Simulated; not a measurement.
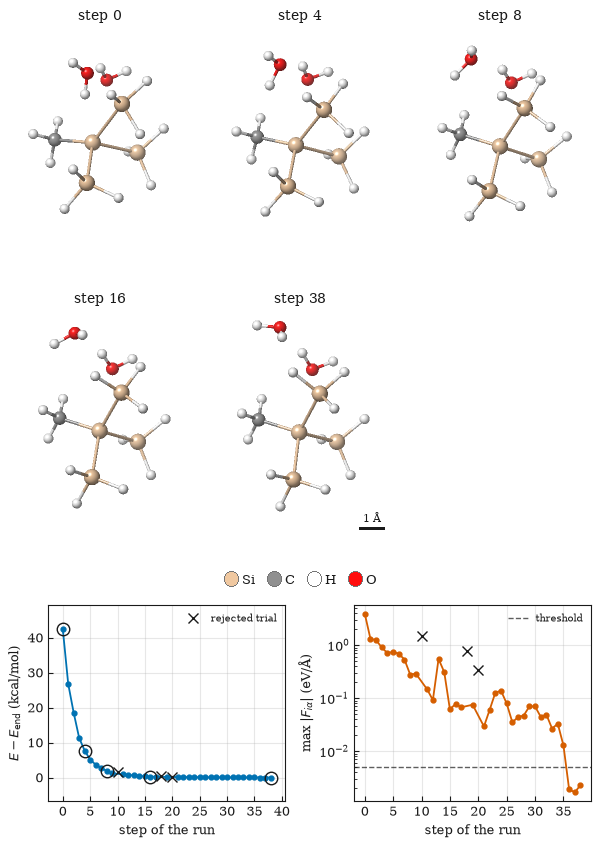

Frames of a relaxation of CH16O2Si4 (started from a transition state, displaced along its imaginary mode), marked on the history of the run. Style: ball-and-stick. Shown from a free direction.

Level of theory: RKS PBE0-D4/def2-TZVP. Settings: force threshold 0.005 eV/Å; at most 200 steps.

**Describe the path.**

The atom that moves furthest after the best rigid fit is an H atom (2.51 Å). By element the largest moves are H 2.51 Å, O 1.42 Å, Si 0.66 Å, C 0.57 Å. Some distances before and after: H–Si 2.064 → 4.775 Å, H–Si 1.918 → 4.248 Å, O–Si 2.083 → 3.610 Å, Si–Si 2.495 → 2.343 Å. Among the angles between lasting bonds that change: Si–Si–H 78.3° → 112.0°, Si–Si–C 134.2° → 111.5°, H–O–H 122.4° → 105.8°. Among other motions, groups turn about Si–Si by about 25°. Over 35 accepted moves (38 points after the start) the energy falls by 42.6 kcal/mol. Largest force component: 3.9 eV/Å at the start, 0.0023 eV/Å at the end. The line search rejected the trial steps at points 10, 18, 20 of the run, counted from 0. The run took about 90 s of wall time on a shared GPU. From step 0 to 4: an H atom moves most (0.74 Å), energy −34.9 kcal/mol. From step 4 to 8: an H atom moves most (0.75 Å), energy −5.82 kcal/mol. From step 8 to 16: an H atom moves most (0.61 Å), energy −1.61 kcal/mol. From step 16 to 38: an H atom moves most (0.78 Å), energy −0.25 kcal/mol.

Hardware: one NVIDIA H100 GPU, with 4 threads of AMD EPYC 7R13. The host and GPU were shared with other jobs. The program was a development build.
